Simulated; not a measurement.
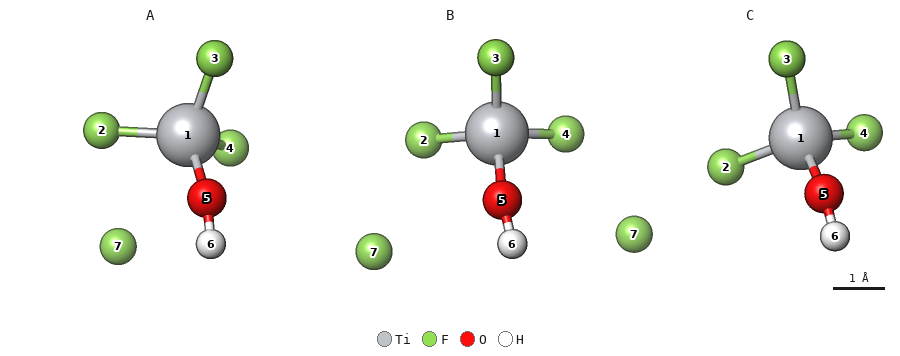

3 geometries from one relaxation of TiHOF₄ (multiplicity 2), in shuffled order. The picture is a ball-and-stick view, seen at a tilt.

The run was meant to prepare an end point of a later path (reaction) calculation, from a guessed geometry; whether the relaxed structure still is that end point isn't judged here.

Method: UKS BHLYP/def2-SVP. Settings: collinear spin; force threshold 0.03 eV/Å; at most 50 steps.

> Order the frames from highest to lowest energy.

C, B, A. They are steps 0, 11, 19, at +8.97 kJ/mol, +3.57 kJ/mol relative to the last. The energy falls by 8.97 kJ/mol in 18 accepted moves (19 points after the start). The largest force component goes from 1.4 to 0.025 eV/Å. The line search rejected the trial step at point 6 of the run, counted from 0. The forces were under the threshold at step 7 (counted from 0), but the run went on from there. The atom that moves furthest after the best rigid fit is F7 (1.69 Å). By element the largest moves are F 1.69 Å, H 0.55 Å, O 0.37 Å, Ti 0.25 Å. Some distances before and after: Ti1–F7 4.076 → 2.880 Å, Ti1–F2 1.784 → 1.738 Å, Ti1–O5 1.727 → 1.732 Å. Bond angles that change, for instance: Ti1–O5–H6 156.5° → 154.3°. The run took 2.1 min on 4 threads of Intel(R) Xeon(R) CPU @ 2.60GHz (Ice Lake), on a shared host, peak memory 0.45 GiB.

Limits of the set-up: the start holds two separate molecules, 2.3 Å apart at their closest, whose relative position is a soft coordinate and is computed without a dispersion correction.
